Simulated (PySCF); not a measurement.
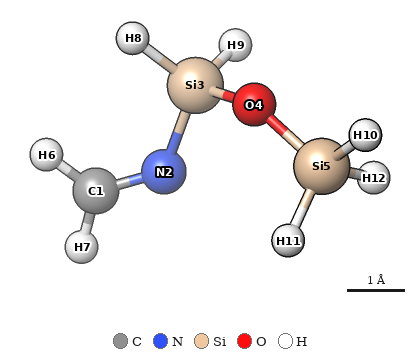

The structure (ball-and-stick view, seen at a tilt; atoms are numbered from 1 in the order of the input). Bond lengths as drawn: C–H 1.11 Å, C–N 1.26 Å, H–Si 1.49 Å, N–Si 1.75 Å and O–Si 1.65 to 1.66 Å.

# Two runs on CH7NOSi2

System: CH7NOSi2.
Method of the first run: GIAO PBE0/6-31G* NMR shielding, non-relativistic, gas phase (PySCF 2.14.0).

The geometry comes from this level: PBE0-D3(BJ)/def2-SVP. Text and figures count atoms from 1; the logs count them from 0 in places.

## Input, the first run
```
{"job": {"kind": "nmr", "xc": "PBE0", "basis": "6-31G*", "pop": true}, "charge": 0, "multiplicity": 1}
C      2.345031     0.791461     0.401939
N      1.264666     0.571975    -0.210435
Si     0.496176    -0.989266    -0.410531
O     -1.067163    -0.844418     0.101809
Si    -2.312170     0.258949     0.056129
H      2.961249     0.008220     0.896316
H      2.749103     1.818618     0.481660
H      1.149578    -2.063513     0.398048
H      0.542680    -1.316422    -1.863344
H     -3.568614    -0.464006     0.401254
H     -2.081313     1.350112     1.047307
H     -2.439742     0.850766    -1.309653
```

The first line tells a small driver script what to run in PySCF; the rest is the geometry in Å.

Command:
```bash
OMP_NUM_THREADS=1 python <driver script> task.json out
```

Hardware: 1 CPU thread, shared host.

## Output (the first run)
```
coarse grid: 10824 points
cycle   1  E = -750.7887999607  dE =  3.149e-01  |g| = 7.638e-01  |ddm| = 3.119e+00
cycle   2  E = -750.5333600875  dE =  2.554e-01  |g| = 1.343e+00  |ddm| = 1.622e+00
cycle   3  E = -750.9045819459  dE = -3.712e-01  |g| = 7.351e-02  |ddm| = 1.123e+00
cycle   4  E = -750.9055706684  dE = -9.887e-04  |g| = 4.628e-02  |ddm| = 1.098e-01
cycle   5  E = -750.9060805081  dE = -5.098e-04  |g| = 1.428e-02  |ddm| = 4.325e-02
cycle   6  E = -750.9061248131  dE = -4.430e-05  |g| = 3.265e-03  |ddm| = 1.335e-02
cycle   7  E = -750.9061272088  dE = -2.396e-06  |g| = 4.216e-04  |ddm| = 3.395e-03
final grid: 94864 points
cycle   8  E = -750.8480277022  dE = -6.116e-06  |g| = 6.676e-03  |ddm| = 1.103e-02
cycle   9  E = -750.8480156230  dE =  1.208e-05  |g| = 1.022e-02  |ddm| = 1.383e-02
cycle  10  E = -750.8480374896  dE = -2.187e-05  |g| = 1.162e-03  |ddm| = 8.251e-03
cycle  11  E = -750.8480378080  dE = -3.183e-07  |g| = 1.843e-04  |ddm| = 9.257e-04
cycle  12  E = -750.8480378137  dE = -5.708e-09  |g| = 9.990e-05  |ddm| = 2.147e-04
cycle  13  E = -750.8480378158  dE = -2.183e-09  |g| = 1.656e-05  |ddm| = 9.528e-05
cycle  14  E = -750.8480378159  dE = -5.934e-11  |g| = 2.950e-06  |ddm| = 1.895e-05
converged SCF energy = -750.8480378159

GIAO shielding tensors (ppm)
atom      isotropic    diamagn.    paramagn.     s11        s22        s33       span
  0 C       33.375     255.074    -221.699    -53.125     13.677    139.574    192.699
  1 N     -110.208     325.894    -436.101   -456.024   -145.623    271.023    727.047
  2 Si     419.775     881.843    -462.068    383.569    413.014    462.742     79.172
  3 O      309.495     393.460     -83.965    261.334    304.800    362.351    101.017
  4 Si     426.855     879.918    -453.063    391.953    396.155    492.456    100.503
  5 H       23.485      29.159      -5.674     21.745     22.727     25.983      4.238
  6 H       23.550      28.750      -5.200     22.613     23.759     24.277      1.665
  7 H       26.625      29.850      -3.225     23.681     24.869     31.327      7.646
  8 H       26.302      29.659      -3.357     23.377     24.609     30.920      7.543
  9 H       26.701      28.149      -1.448     23.495     25.130     31.478      7.983
 10 H       26.685      29.741      -3.056     23.267     25.378     31.410      8.143
 11 H       26.431      29.222      -2.791     23.472     24.969     30.852      7.380
```

For the second run the input was changed thus:
```diff
-"basis": "6-31G*"
+"basis": "aug-cc-pVDZ"
```

How does the second run compare with the first run?

The total energy of the second run is 32.7 kcal/mol lower, which measures the change of settings and not a stability. The HOMO goes from −7.11 to −7.29 eV. The LUMO goes from −0.82 to −1.22 eV. The dipole moment goes from 1.51 to 1.57 D. Of all shieldings, the largest change is that of Si5, by +20.3 ppm. Diffuse functions give room to the loosely bound empty orbitals, which lowers the LUMO. The number of SCF iterations is the same. The basis functions go from 92 to 186.

## Output (the second run)
```
coarse grid: 10824 points
cycle   1  E = -750.7692773000  dE =  3.551e-01  |g| = 7.672e-01  |ddm| = 7.903e+00
cycle   2  E = -750.4817927217  dE =  2.875e-01  |g| = 1.399e+00  |ddm| = 3.024e+00
cycle   3  E = -750.8842814257  dE = -4.025e-01  |g| = 7.759e-02  |ddm| = 1.960e+00
cycle   4  E = -750.8854849112  dE = -1.203e-03  |g| = 4.456e-02  |ddm| = 2.862e-01
cycle   5  E = -750.8859690144  dE = -4.841e-04  |g| = 1.376e-02  |ddm| = 9.129e-02
cycle   6  E = -750.8860087594  dE = -3.974e-05  |g| = 4.401e-03  |ddm| = 2.496e-02
cycle   7  E = -750.8860130090  dE = -4.250e-06  |g| = 5.910e-04  |ddm| = 7.472e-03
final grid: 94864 points
cycle   8  E = -750.9000827647  dE = -6.677e-06  |g| = 7.046e-03  |ddm| = 8.539e-02
cycle   9  E = -750.9000669991  dE =  1.577e-05  |g| = 1.126e-02  |ddm| = 2.825e-02
cycle  10  E = -750.9000934444  dE = -2.645e-05  |g| = 1.289e-03  |ddm| = 1.696e-02
cycle  11  E = -750.9000938346  dE = -3.902e-07  |g| = 2.136e-04  |ddm| = 2.215e-03
cycle  12  E = -750.9000938435  dE = -8.948e-09  |g| = 1.063e-04  |ddm| = 4.938e-04
cycle  13  E = -750.9000938459  dE = -2.419e-09  |g| = 2.298e-05  |ddm| = 1.712e-04
cycle  14  E = -750.9000938461  dE = -1.287e-10  |g| = 3.343e-06  |ddm| = 5.881e-05
converged SCF energy = -750.9000938461

GIAO shielding tensors (ppm)
atom      isotropic    diamagn.    paramagn.     s11        s22        s33       span
  0 C       27.785     237.448    -209.663    -64.659      7.005    141.010    205.669
  1 N     -125.244     284.627    -409.871   -479.591   -160.507    264.367    743.957
  2 Si     430.571     888.660    -458.089    393.043    423.692    474.978     81.936
  3 O      315.270     384.914     -69.644    272.117    309.842    363.852     91.736
  4 Si     447.173     886.778    -439.605    404.694    412.089    524.735    120.041
  5 H       22.374      33.387     -11.013     20.395     21.878     24.850      4.455
  6 H       22.443      34.293     -11.851     21.495     22.498     23.335      1.840
  7 H       26.109      29.355      -3.246     23.040     24.435     30.853      7.813
  8 H       25.849      27.899      -2.050     22.826     24.222     30.499      7.673
  9 H       26.240      27.030      -0.790     23.005     24.679     31.036      8.031
 10 H       26.199      28.365      -2.165     22.774     24.818     31.007      8.233
 11 H       25.987      28.007      -2.020     22.869     24.462     30.631      7.761
```

## The two runs side by side

```tsv
quantity	the first run	the second run
outcome	converged	converged
total energy (hartree)	−750.848038	−750.900094
HOMO (eV)	−7.11	−7.29
LUMO (eV)	−0.82	−1.22
dipole moment (D)	1.51	1.57
shielding of C1 (ppm)	33.4	27.8
shielding of N2 (ppm)	−110.2	−125.2
shielding of Si3 (ppm)	419.8	430.6
shielding of O4 (ppm)	309.5	315.3
shielding of Si5 (ppm)	426.9	447.2
shielding of H6 (ppm)	23.5	22.4
shielding of H7 (ppm)	23.5	22.4
SCF iterations	14	14
basis functions	92	186
wall time (shared host)	12 s	30 s
```

Hardware for the timed runs behind this: one thread of Arm Neoverse N1. The machines were shared with other jobs.
